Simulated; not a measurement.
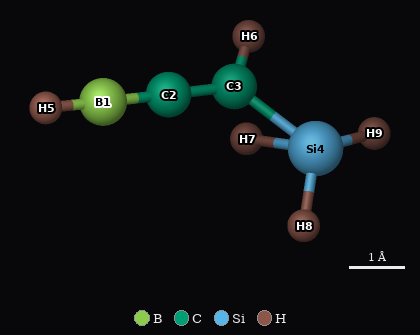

The structure as given in the input (ball-and-stick view, seen at a tilt; atoms are numbered from 1 in the order of the input). Bond lengths as drawn: B–C 1.35 Å, B–H 1.18 Å, C–C 1.36 Å, C–H 1.11 Å, C–Si 1.87 Å and H–Si 1.49 to 1.65 Å.

## Molecular dynamics, with input and output: C$_{2}$H$_{5}$BSi (part 1 of 5)

- system: C$_{2}$H$_{5}$BSi
- method: UKS r2SCAN-D4/def2-SVP

It belongs to a series of runs on one base structure; here: dynamics from the highest image of the converged band. Figures and captions count atoms from 1; the log counts them from 0 in places.

### Input file
```yaml
crystal:
  periodic: [false, false, false]
  atoms:
    - { symbol: B, position_ang: [0.09623, 1.742432, -1.803866] }
    - { symbol: C, position_ang: [0.323077, 0.919228, -0.753141] }
    - { symbol: C, position_ang: [0.557789, 0.104886, 0.307467] }
    - { symbol: Si, position_ang: [-0.677187, -0.905578, 1.292048] }
    - { symbol: H, position_ang: [-0.097219, 2.467634, -2.720326] }
    - { symbol: H, position_ang: [1.555288, 0.03513, 0.783194] }
    - { symbol: H, position_ang: [0.320213, -1.222911, 0.018029] }
    - { symbol: H, position_ang: [-1.985758, -1.222445, 0.661025] }
    - { symbol: H, position_ang: [-0.092435, -1.918367, 2.21557] }
magnetization:
  spin_polarized: true
basis:
  gaussian: { orbitals: def2-SVP }
hamiltonian:
  xc: r2scan
  dispersion: d4
md:
  timestep: 0.5
  n_steps: 146
  ensemble: nve
  temperature: 100.0
  initial_velocities: maxwell_boltzmann
  seed: 11355
```

Hardware: 2 threads of Intel Xeon (Granite Rapids), 16 GiB of memory available, shared host.

Command:
```bash
dft run input.yaml --threads 2 --pin off --max-ram 3072MiB --backend cpu --events-out ev --progress --plain --runs-dir out
```

### What the program printed
```
Engine: dft, x86_64-unknown-linux-gnu
Functional definition: r2SCAN
  parameter k0 = 0.174
  parameter k1 = 0.065
  parameter a1 = 4.9479
  exchange = r2scan_x(k0 = k0, k1 = k1, a1 = a1)
  correlation = r2scan_c
956 factors; their error is unknown
mean field evaluation 1: about -10684.1386 eV, gradient 4.5e1 eV
mean field evaluation 2: about -10535.6701 eV, gradient 1.3e2 eV
mean field evaluation 4: about -10682.0294 eV, gradient 4.1e1 eV
mean field evaluation 8: about -10697.2719 eV, gradient 2.6e-1 eV
mean field evaluation 16: about -10697.2228 eV, gradient 1.8e-4 eV
mean field evaluation 32: about -10696.6173 eV, gradient 2.7e0 eV
mean field -10697.22281575 eV, -393.1156876407 hartree, gradient 2.0e-6 eV, S^2 0.000000; 2 other end points of the search recorded, 0 dependent functions left out
the calculation of the forces begins
reference -10697.22282790 eV, -393.1156880872 hartree; 18, 18 occupied and 67, 67 virtual orbitals, 956 factors
md step     0: t =     0.00 fs  T =   100.0 K  F+E_penalty+E_count = -10697.26483758 eV  E_kin = 0.090482 eV  conserved = -10697.17435559 eV  (83 SCF iters)
these checks for a lower state are left out or cut short: starts, cluster_reference, orbital_swaps, neighbouring_geometries, increment
956 factors; their error is unknown
mean field -10697.22025579 eV, -393.1155935640 hartree, gradient 1.7e-5 eV, S^2 0.000000; 0 other end points of the search recorded, 0 dependent functions left out
the calculation of the forces begins
reference -10697.22026794 eV, -393.1155940106 hartree; 18, 18 occupied and 67, 67 virtual orbitals, 956 factors
md step     1: t =     0.50 fs  T =    97.3 K  F+E_penalty+E_count = -10697.26230010 eV  E_kin = 0.087996 eV  conserved = -10697.17430376 eV  (54 SCF iters)
[... from here on the SCF iterations and repeated set-up lines of each step are left out, up to the last step ...]
md step     2: t =     1.00 fs  T =    89.7 K  F+E_penalty+E_count = -10697.25539976 eV  E_kin = 0.081206 eV  conserved = -10697.17419336 eV  (55 SCF iters)
md step     3: t =     1.50 fs  T =    79.3 K  F+E_penalty+E_count = -10697.24583288 eV  E_kin = 0.071777 eV  conserved = -10697.17405635 eV  (53 SCF iters)
md step     4: t =     2.00 fs  T =    68.3 K  F+E_penalty+E_count = -10697.23573724 eV  E_kin = 0.061812 eV  conserved = -10697.17392517 eV  (51 SCF iters)
md step     5: t =     2.50 fs  T =    59.0 K  F+E_penalty+E_count = -10697.22717620 eV  E_kin = 0.053349 eV  conserved = -10697.17382674 eV  (50 SCF iters)
md step     6: t =     3.00 fs  T =    53.0 K  F+E_penalty+E_count = -10697.22170291 eV  E_kin = 0.047923 eV  conserved = -10697.17377991 eV  (45 SCF iters)
md step     7: t =     3.50 fs  T =    51.1 K  F+E_penalty+E_count = -10697.22005539 eV  E_kin = 0.046262 eV  conserved = -10697.17379357 eV  (48 SCF iters)
md step     8: t =     4.00 fs  T =    53.2 K  F+E_penalty+E_count = -10697.22201558 eV  E_kin = 0.048150 eV  conserved = -10697.17386512 eV  (53 SCF iters)
md step     9: t =     4.50 fs  T =    58.0 K  F+E_penalty+E_count = -10697.22645718 eV  E_kin = 0.052478 eV  conserved = -10697.17397932 eV  (48 SCF iters)
md step    10: t =     5.00 fs  T =    63.5 K  F+E_penalty+E_count = -10697.23159629 eV  E_kin = 0.057487 eV  conserved = -10697.17410888 eV  (47 SCF iters)
md step    11: t =     5.50 fs  T =    67.7 K  F+E_penalty+E_count = -10697.23543055 eV  E_kin = 0.061213 eV  conserved = -10697.17421793 eV  (52 SCF iters)
md step    12: t =     6.00 fs  T =    68.6 K  F+E_penalty+E_count = -10697.23630302 eV  E_kin = 0.062032 eV  conserved = -10697.17427103 eV  (53 SCF iters)
md step    13: t =     6.50 fs  T =    65.4 K  F+E_penalty+E_count = -10697.23345163 eV  E_kin = 0.059207 eV  conserved = -10697.17424481 eV  (54 SCF iters)
md step    14: t =     7.00 fs  T =    58.8 K  F+E_penalty+E_count = -10697.22734784 eV  E_kin = 0.053205 eV  conserved = -10697.17414290 eV  (58 SCF iters)
md step    15: t =     7.50 fs  T =    50.4 K  F+E_penalty+E_count = -10697.21961996 eV  E_kin = 0.045619 eV  conserved = -10697.17400081 eV  (47 SCF iters)
md step    16: t =     8.00 fs  T =    42.7 K  F+E_penalty+E_count = -10697.21249162 eV  E_kin = 0.038616 eV  conserved = -10697.17387556 eV  (47 SCF iters)
md step    17: t =     8.50 fs  T =    37.7 K  F+E_penalty+E_count = -10697.20790761 eV  E_kin = 0.034088 eV  conserved = -10697.17381954 eV  (54 SCF iters)
md step    18: t =     9.00 fs  T =    36.4 K  F+E_penalty+E_count = -10697.20674510 eV  E_kin = 0.032894 eV  conserved = -10697.17385072 eV  (51 SCF iters)
md step    19: t =     9.50 fs  T =    38.2 K  F+E_penalty+E_count = -10697.20852806 eV  E_kin = 0.034582 eV  conserved = -10697.17394623 eV  (53 SCF iters)
md step    20: t =    10.00 fs  T =    41.7 K  F+E_penalty+E_count = -10697.21177332 eV  E_kin = 0.037717 eV  conserved = -10697.17405624 eV  (52 SCF iters)
md step    21: t =    10.50 fs  T =    44.9 K  F+E_penalty+E_count = -10697.21474473 eV  E_kin = 0.040612 eV  conserved = -10697.17413291 eV  (53 SCF iters)
md step    22: t =    11.00 fs  T =    46.5 K  F+E_penalty+E_count = -10697.21619171 eV  E_kin = 0.042040 eV  conserved = -10697.17415158 eV  (55 SCF iters)
md step    23: t =    11.50 fs  T =    46.0 K  F+E_penalty+E_count = -10697.21574818 eV  E_kin = 0.041633 eV  conserved = -10697.17411515 eV  (53 SCF iters)
md step    24: t =    12.00 fs  T =    44.1 K  F+E_penalty+E_count = -10697.21391272 eV  E_kin = 0.039868 eV  conserved = -10697.17404497 eV  (41 SCF iters)
md step    25: t =    12.50 fs  T =    41.7 K  F+E_penalty+E_count = -10697.21173414 eV  E_kin = 0.037766 eV  conserved = -10697.17396827 eV  (54 SCF iters)
md step    26: t =    13.00 fs  T =    40.3 K  F+E_penalty+E_count = -10697.21039189 eV  E_kin = 0.036483 eV  conserved = -10697.17390840 eV  (38 SCF iters)
md step    27: t =    13.50 fs  T =    40.8 K  F+E_penalty+E_count = -10697.21082334 eV  E_kin = 0.036943 eV  conserved = -10697.17387988 eV  (39 SCF iters)
md step    28: t =    14.00 fs  T =    43.8 K  F+E_penalty+E_count = -10697.21347873 eV  E_kin = 0.039589 eV  conserved = -10697.17388958 eV  (40 SCF iters)
md step    29: t =    14.50 fs  T =    48.9 K  F+E_penalty+E_count = -10697.21821489 eV  E_kin = 0.044280 eV  conserved = -10697.17393496 eV  (37 SCF iters)
md step    30: t =    15.00 fs  T =    55.6 K  F+E_penalty+E_count = -10697.22432562 eV  E_kin = 0.050319 eV  conserved = -10697.17400710 eV  (37 SCF iters)
md step    31: t =    15.50 fs  T =    62.5 K  F+E_penalty+E_count = -10697.23068445 eV  E_kin = 0.056593 eV  conserved = -10697.17409102 eV  (59 SCF iters)
md step    32: t =    16.00 fs  T =    68.3 K  F+E_penalty+E_count = -10697.23598781 eV  E_kin = 0.061821 eV  conserved = -10697.17416671 eV  (42 SCF iters)
md step    33: t =    16.50 fs  T =    71.7 K  F+E_penalty+E_count = -10697.23908034 eV  E_kin = 0.064869 eV  conserved = -10697.17421088 eV  (66 SCF iters)
md step    34: t =    17.00 fs  T =    72.0 K  F+E_penalty+E_count = -10697.23932429 eV  E_kin = 0.065122 eV  conserved = -10697.17420206 eV  (42 SCF iters)
md step    35: t =    17.50 fs  T =    69.4 K  F+E_penalty+E_count = -10697.23692659 eV  E_kin = 0.062797 eV  conserved = -10697.17412976 eV  (41 SCF iters)
md step    36: t =    18.00 fs  T =    65.3 K  F+E_penalty+E_count = -10697.23308391 eV  E_kin = 0.059080 eV  conserved = -10697.17400429 eV  (42 SCF iters)
md step    37: t =    18.50 fs  T =    61.8 K  F+E_penalty+E_count = -10697.22979843 eV  E_kin = 0.055937 eV  conserved = -10697.17386169 eV  (42 SCF iters)
md step    38: t =    19.00 fs  T =    61.4 K  F+E_penalty+E_count = -10697.22930677 eV  E_kin = 0.055552 eV  conserved = -10697.17375461 eV  (37 SCF iters)
md step    39: t =    19.50 fs  T =    65.8 K  F+E_penalty+E_count = -10697.23326893 eV  E_kin = 0.059540 eV  conserved = -10697.17372934 eV  (37 SCF iters)
md step    40: t =    20.00 fs  T =    75.4 K  F+E_penalty+E_count = -10697.24206853 eV  E_kin = 0.068269 eV  conserved = -10697.17379992 eV  (37 SCF iters)
md step    41: t =    20.50 fs  T =    89.2 K  F+E_penalty+E_count = -10697.25460464 eV  E_kin = 0.080666 eV  conserved = -10697.17393820 eV  (41 SCF iters)
md step    42: t =    21.00 fs  T =   104.6 K  F+E_penalty+E_count = -10697.26872038 eV  E_kin = 0.094632 eV  conserved = -10697.17408800 eV  (40 SCF iters)
md step    43: t =    21.50 fs  T =   119.2 K  F+E_penalty+E_count = -10697.28205936 eV  E_kin = 0.107866 eV  conserved = -10697.17419306 eV  (41 SCF iters)
md step    44: t =    22.00 fs  T =   131.2 K  F+E_penalty+E_count = -10697.29293384 eV  E_kin = 0.118713 eV  conserved = -10697.17422077 eV  (41 SCF iters)
md step    45: t =    22.50 fs  T =   140.0 K  F+E_penalty+E_count = -10697.30084842 eV  E_kin = 0.126680 eV  conserved = -10697.17416873 eV  (40 SCF iters)
md step    46: t =    23.00 fs  T =   146.4 K  F+E_penalty+E_count = -10697.30656149 eV  E_kin = 0.132504 eV  conserved = -10697.17405782 eV  (40 SCF iters)
md step    47: t =    23.50 fs  T =   152.4 K  F+E_penalty+E_count = -10697.31178176 eV  E_kin = 0.137862 eV  conserved = -10697.17391956 eV  (41 SCF iters)
md step    48: t =    24.00 fs  T =   160.1 K  F+E_penalty+E_count = -10697.31868879 eV  E_kin = 0.144905 eV  conserved = -10697.17378348 eV  (40 SCF iters)
md step    49: t =    24.50 fs  T =   172.2 K  F+E_penalty+E_count = -10697.32945110 eV  E_kin = 0.155777 eV  conserved = -10697.17367442 eV  (39 SCF iters)
md step    50: t =    25.00 fs  T =   190.3 K  F+E_penalty+E_count = -10697.34582962 eV  E_kin = 0.172221 eV  conserved = -10697.17360845 eV  (40 SCF iters)
md step    51: t =    25.50 fs  T =   215.9 K  F+E_penalty+E_count = -10697.36891322 eV  E_kin = 0.195320 eV  conserved = -10697.17359341 eV  (40 SCF iters)
md step    52: t =    26.00 fs  T =   249.1 K  F+E_penalty+E_count = -10697.39899002 eV  E_kin = 0.225361 eV  conserved = -10697.17362926 eV  (39 SCF iters)
md step    53: t =    26.50 fs  T =   289.4 K  F+E_penalty+E_count = -10697.43555324 eV  E_kin = 0.261846 eV  conserved = -10697.17370702 eV  (39 SCF iters)
md step    54: t =    27.00 fs  T =   335.6 K  F+E_penalty+E_count = -10697.47744882 eV  E_kin = 0.303639 eV  conserved = -10697.17380948 eV  (38 SCF iters)
md step    55: t =    27.50 fs  T =   386.0 K  F+E_penalty+E_count = -10697.52316111 eV  E_kin = 0.349250 eV  conserved = -10697.17391136 eV  (39 SCF iters)
md step    56: t =    28.00 fs  T =   439.0 K  F+E_penalty+E_count = -10697.57121459 eV  E_kin = 0.397230 eV  conserved = -10697.17398464 eV  (38 SCF iters)
md step    57: t =    28.50 fs  T =   493.6 K  F+E_penalty+E_count = -10697.62061395 eV  E_kin = 0.446608 eV  conserved = -10697.17400590 eV  (38 SCF iters, 3 dispersion substeps)
md step    58: t =    29.00 fs  T =   549.5 K  F+E_penalty+E_count = -10697.67119106 eV  E_kin = 0.497221 eV  conserved = -10697.17397036 eV  (39 SCF iters, 3 dispersion substeps)
md step    59: t =    29.50 fs  T =   607.6 K  F+E_penalty+E_count = -10697.72367165 eV  E_kin = 0.549774 eV  conserved = -10697.17389815 eV  (39 SCF iters, 3 dispersion substeps)
md step    60: t =    30.00 fs  T =   669.2 K  F+E_penalty+E_count = -10697.77935012 eV  E_kin = 0.605518 eV  conserved = -10697.17383210 eV  (40 SCF iters, 3 dispersion substeps)
md step    61: t =    30.50 fs  T =   735.6 K  F+E_penalty+E_count = -10697.83942713 eV  E_kin = 0.665607 eV  conserved = -10697.17381976 eV  (39 SCF iters, 3 dispersion substeps)
md step    62: t =    31.00 fs  T =   807.2 K  F+E_penalty+E_count = -10697.90428747 eV  E_kin = 0.730399 eV  conserved = -10697.17388869 eV  (40 SCF iters, 3 dispersion substeps)
md step    63: t =    31.50 fs  T =   883.1 K  F+E_penalty+E_count = -10697.97308668 eV  E_kin = 0.799056 eV  conserved = -10697.17403071 eV  (40 SCF iters, 3 dispersion substeps)
md step    64: t =    32.00 fs  T =   961.1 K  F+E_penalty+E_count = -10698.04387075 eV  E_kin = 0.869662 eV  conserved = -10697.17420836 eV  (39 SCF iters, 3 dispersion substeps)
md step    65: t =    32.50 fs  T =  1038.6 K  F+E_penalty+E_count = -10698.11414147 eV  E_kin = 0.939766 eV  conserved = -10697.17437593 eV  (41 SCF iters, 3 dispersion substeps)
md step    66: t =    33.00 fs  T =  1113.0 K  F+E_penalty+E_count = -10698.18155071 eV  E_kin = 1.007048 eV  conserved = -10697.17450254 eV  (40 SCF iters, 3 dispersion substeps)
md step    67: t =    33.50 fs  T =  1182.4 K  F+E_penalty+E_count = -10698.24439416 eV  E_kin = 1.069815 eV  conserved = -10697.17457960 eV  (73 SCF iters, 3 dispersion substeps)
md step    68: t =    34.00 fs  T =  1245.7 K  F+E_penalty+E_count = -10698.30176531 eV  E_kin = 1.127149 eV  conserved = -10697.17461662 eV  (39 SCF iters, 3 dispersion substeps)
md step    69: t =    34.50 fs  T =  1302.8 K  F+E_penalty+E_count = -10698.35342665 eV  E_kin = 1.178796 eV  conserved = -10697.17463071 eV  (40 SCF iters, 3 dispersion substeps)
md step    70: t =    35.00 fs  T =  1353.8 K  F+E_penalty+E_count = -10698.39954772 eV  E_kin = 1.224910 eV  conserved = -10697.17463819 eV  (39 SCF iters, 3 dispersion substeps)
md step    71: t =    35.50 fs  T =  1398.9 K  F+E_penalty+E_count = -10698.44043606 eV  E_kin = 1.265785 eV  conserved = -10697.17465143 eV  (40 SCF iters, 3 dispersion substeps)
md step    72: t =    36.00 fs  T =  1438.6 K  F+E_penalty+E_count = -10698.47633048 eV  E_kin = 1.301654 eV  conserved = -10697.17467619 eV  (40 SCF iters, 3 dispersion substeps)
md step    73: t =    36.50 fs  T =  1472.7 K  F+E_penalty+E_count = -10698.50728211 eV  E_kin = 1.332566 eV  conserved = -10697.17471621 eV  (41 SCF iters, 3 dispersion substeps)
md step    74: t =    37.00 fs  T =  1501.2 K  F+E_penalty+E_count = -10698.53309252 eV  E_kin = 1.358323 eV  conserved = -10697.17476958 eV  (41 SCF iters, 3 dispersion substeps)
md step    75: t =    37.50 fs  T =  1523.5 K  F+E_penalty+E_count = -10698.55332259 eV  E_kin = 1.378490 eV  conserved = -10697.17483222 eV  (41 SCF iters, 3 dispersion substeps)
md step    76: t =    38.00 fs  T =  1539.0 K  F+E_penalty+E_count = -10698.56736912 eV  E_kin = 1.392477 eV  conserved = -10697.17489235 eV  (41 SCF iters, 3 dispersion substeps)
md step    77: t =    38.50 fs  T =  1546.9 K  F+E_penalty+E_count = -10698.57464215 eV  E_kin = 1.399709 eV  conserved = -10697.17493332 eV  (42 SCF iters, 3 dispersion substeps)
md step    78: t =    39.00 fs  T =  1547.2 K  F+E_penalty+E_count = -10698.57482954 eV  E_kin = 1.399894 eV  conserved = -10697.17493541 eV  (44 SCF iters, 3 dispersion substeps)
md step    79: t =    39.50 fs  T =  1539.9 K  F+E_penalty+E_count = -10698.56820488 eV  E_kin = 1.393323 eV  conserved = -10697.17488173 eV  (61 SCF iters, 3 dispersion substeps)
md step    80: t =    40.00 fs  T =  1526.4 K  F+E_penalty+E_count = -10698.55587022 eV  E_kin = 1.381101 eV  conserved = -10697.17476931 eV  (48 SCF iters, 3 dispersion substeps)
md step    81: t =    40.50 fs  T =  1508.8 K  F+E_penalty+E_count = -10698.53976737 eV  E_kin = 1.365147 eV  conserved = -10697.17462020 eV  (47 SCF iters, 3 dispersion substeps)
md step    82: t =    41.00 fs  T =  1489.6 K  F+E_penalty+E_count = -10698.52230921 eV  E_kin = 1.347827 eV  conserved = -10697.17448217 eV  (61 SCF iters, 3 dispersion substeps)
md step    83: t =    41.50 fs  T =  1471.3 K  F+E_penalty+E_count = -10698.50564515 eV  E_kin = 1.331235 eV  conserved = -10697.17440976 eV  (43 SCF iters, 3 dispersion substeps)
md step    84: t =    42.00 fs  T =  1454.9 K  F+E_penalty+E_count = -10698.49083196 eV  E_kin = 1.316394 eV  conserved = -10697.17443789 eV  (46 SCF iters, 3 dispersion substeps)
md step    85: t =    42.50 fs  T =  1439.8 K  F+E_penalty+E_count = -10698.47731561 eV  E_kin = 1.302755 eV  conserved = -10697.17456100 eV  (57 SCF iters, 3 dispersion substeps)
md step    86: t =    43.00 fs  T =  1423.8 K  F+E_penalty+E_count = -10698.46303420 eV  E_kin = 1.288301 eV  conserved = -10697.17473322 eV  (59 SCF iters, 3 dispersion substeps)
md step    87: t =    43.50 fs  T =  1403.9 K  F+E_penalty+E_count = -10698.44513046 eV  E_kin = 1.270240 eV  conserved = -10697.17489056 eV  (59 SCF iters, 3 dispersion substeps)
md step    88: t =    44.00 fs  T =  1377.0 K  F+E_penalty+E_count = -10698.42094036 eV  E_kin = 1.245960 eV  conserved = -10697.17497998 eV  (58 SCF iters, 3 dispersion substeps)
md step    89: t =    44.50 fs  T =  1341.5 K  F+E_penalty+E_count = -10698.38883004 eV  E_kin = 1.213855 eV  conserved = -10697.17497529 eV  (61 SCF iters, 3 dispersion substeps)
md step    90: t =    45.00 fs  T =  1297.2 K  F+E_penalty+E_count = -10698.34862264 eV  E_kin = 1.173742 eV  conserved = -10697.17488077 eV  (46 SCF iters, 3 dispersion substeps)
md step    91: t =    45.50 fs  T =  1245.4 K  F+E_penalty+E_count = -10698.30157641 eV  E_kin = 1.126859 eV  conserved = -10697.17471738 eV  (47 SCF iters, 3 dispersion substeps)
md step    92: t =    46.00 fs  T =  1188.7 K  F+E_penalty+E_count = -10698.25005256 eV  E_kin = 1.075535 eV  conserved = -10697.17451796 eV  (45 SCF iters, 3 dispersion substeps)
md step    93: t =    46.50 fs  T =  1130.3 K  F+E_penalty+E_count = -10698.19701443 eV  E_kin = 1.022700 eV  conserved = -10697.17431470 eV  (46 SCF iters, 3 dispersion substeps)
md step    94: t =    47.00 fs  T =  1073.6 K  F+E_penalty+E_count = -10698.14551720 eV  E_kin = 0.971383 eV  conserved = -10697.17413439 eV  (45 SCF iters, 3 dispersion substeps)
md step    95: t =    47.50 fs  T =  1021.5 K  F+E_penalty+E_count = -10698.09826475 eV  E_kin = 0.924265 eV  conserved = -10697.17400013 eV  (42 SCF iters, 3 dispersion substeps)
md step    96: t =    48.00 fs  T =   976.2 K  F+E_penalty+E_count = -10698.05725261 eV  E_kin = 0.883327 eV  conserved = -10697.17392517 eV  (42 SCF iters, 3 dispersion substeps)
md step    97: t =    48.50 fs  T =   939.0 K  F+E_penalty+E_count = -10698.02354600 eV  E_kin = 0.849633 eV  conserved = -10697.17391333 eV  (43 SCF iters, 3 dispersion substeps)
md step    98: t =    49.00 fs  T =   909.9 K  F+E_penalty+E_count = -10697.99721504 eV  E_kin = 0.823258 eV  conserved = -10697.17395691 eV  (42 SCF iters, 3 dispersion substeps)
```

Run time: the r2SCAN-D4/def2-SVP dynamics run behind this (9 atoms in its input) needed 5.3 min on 2 threads of Intel Xeon 6975P-C (Granite Rapids). The machine was shared with other jobs. The program was a development build.
